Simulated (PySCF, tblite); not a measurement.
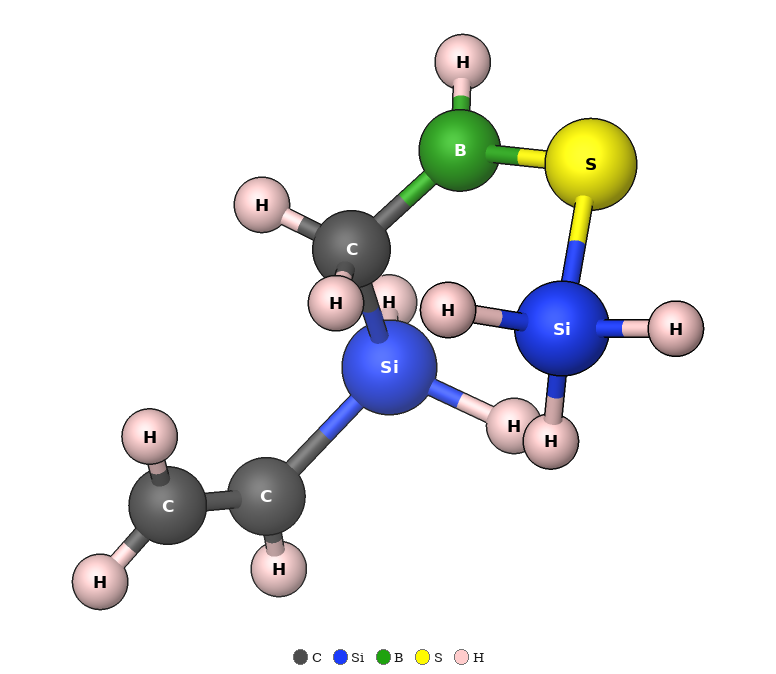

A ball-and-stick model of a molecule. Every bond is drawn as one stick, whatever its order.

Computed geometry: GFN2-xTB optimisation. A GFN2-xTB frequency run at this geometry shows a minimum.

**Count the atoms of each element.**

C₃H₁₁BSSi₂, 18 atoms: 3 carbon, 11 hydrogen, 1 boron, 1 sulfur and 2 silicon.

**Does it have rings?**

It has no ring.

**What is the point group of this geometry?**

C1.

**Write the SMILES.**

C=C[SiH2]CBS[SiH3]

**Name some functional groups or characteristic bonds that it holds.**

Among them: alkene, Si–H bond, B–H bond.

The parts below concern this one geometry. Atoms keep their numbers from picture to picture.

Bond orders

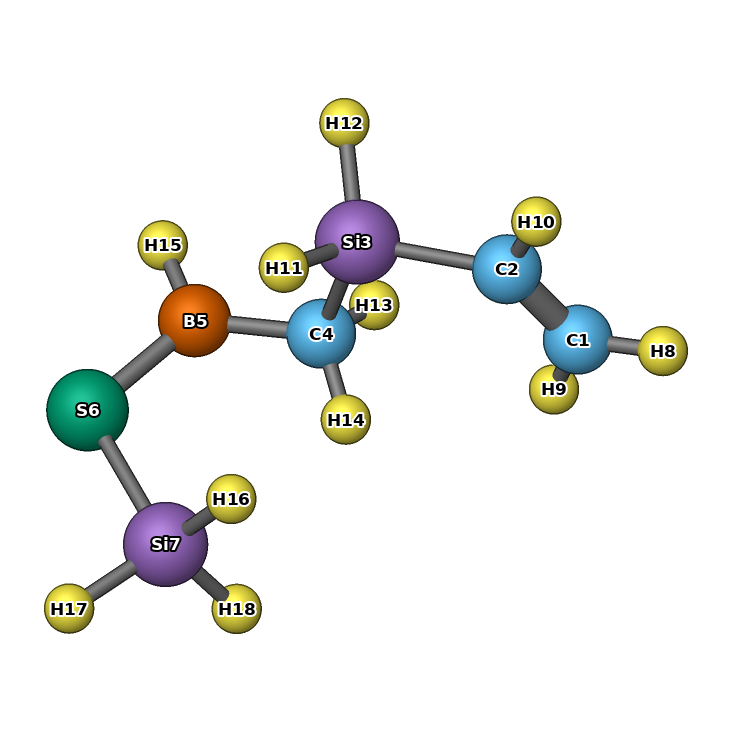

The thickness of each stick grows with its Mayer bond order. A GFN2-xTB frequency run at this geometry shows a minimum. Level of theory: PBE0/pcSseg-1 (PySCF 2.14.0).

**Which bond between heavy atoms has the highest Mayer bond order?**

C1–C2, 2.00, at a length of 1.324 Å.

List the Mayer bond orders of C1–C2, C2–Si3, Si3–C4, C4–B5, B5–S6, S6–Si7 (bonds between heavy atoms, one of each equivalent set).

| bond | Mayer order | length (Å) |
| --- | --- | --- |
| C1–C2 | 2.00 | 1.324 |
| C2–Si3 | 0.89 | 1.886 |
| Si3–C4 | 0.88 | 1.914 |
| C4–B5 | 1.04 | 1.555 |
| B5–S6 | 1.25 | 1.774 |
| S6–Si7 | 0.92 | 2.155 |

Dipole moment

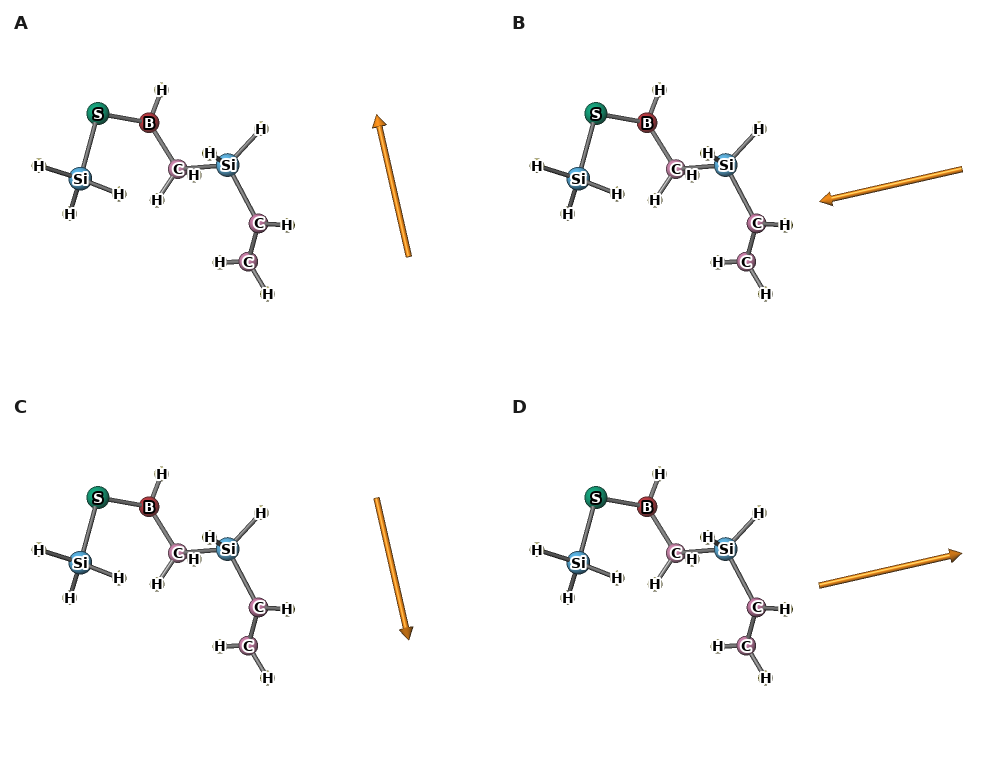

The same molecule four times, each with an arrow. A GFN2-xTB frequency run at this geometry shows a minimum. Method: PBE0/pcSseg-1, gas phase (PySCF 2.14.0).

**Which arrow points along the dipole moment, from the negative to the positive end?**

C. The dipole moment is 2.44 D.

Electronic properties

A GFN2-xTB frequency run at this geometry shows a minimum. Method: PBE0/def2-SVPD, gas phase (PySCF 2.14.0). Excitations: vertical, linear response.

**Estimate the lowest vertical singlet excitation.**

5.64 eV.

**Estimate the HOMO energy (Kohn–Sham orbital).**

−7.79 eV.

**What is the mean static polarisability?**

124.8 bohr³.

**Estimate the brightest of the 8 lowest singlets.**

5.83 eV.

The geometry is semi-empirical. Around B, Si such bond lengths and angles can be off by a tenth of an ångström or more and by several degrees, and values that hang on the shape move with them.

Wall time of the runs with 18 atoms in the input: PBE0/pcSseg-1 NMR shielding in PySCF, 33 s; TDDFT PBE0/def2-SVPD in PySCF, 56 s. They ran on one thread of Arm Neoverse V2. The hosts were shared with other jobs, which can slow a run.
